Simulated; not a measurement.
# HfO₂: zone-centre modes as displacements

HfO₂ (space group P3̄m1, No. 164); a = 3.207 Å and c = 5.057 Å. Drawn are three of the zone-centre modes. The arrows give direction and relative size of each atom's displacement. Modes computed with PBEsol by linear response (a plane-wave cutoff of 1143 eV and 9 × 9 × 4 k-points).

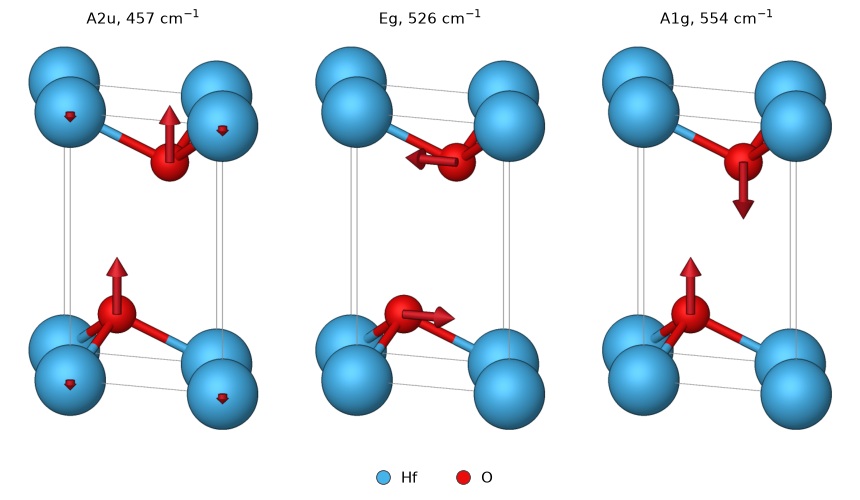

The A2u mode at 457 cm⁻¹: O has 85 % of the kinetic energy. It absorbs infrared light. The Eg mode at 526 cm⁻¹ is twofold, so the motion can also point elsewhere; in it the Hf atom stays at rest and the O atoms move. It absorbs no infrared light. The A1g mode at 554 cm⁻¹: only O atoms move. It absorbs no infrared light. The electric field that a polar vibration sets up near the zone centre splits off a longitudinal mode at a higher frequency, which isn't drawn here.

This is a hypothetical crystal: its structure was drawn up for calculations, not measured.

Run time: 39 s on 4 threads of Arm Neoverse V2, shared host (DFPT phonons, PBEsol, HfO2, 3 atoms, k-mesh 9×9×4, cutoff 1142.9 eV).
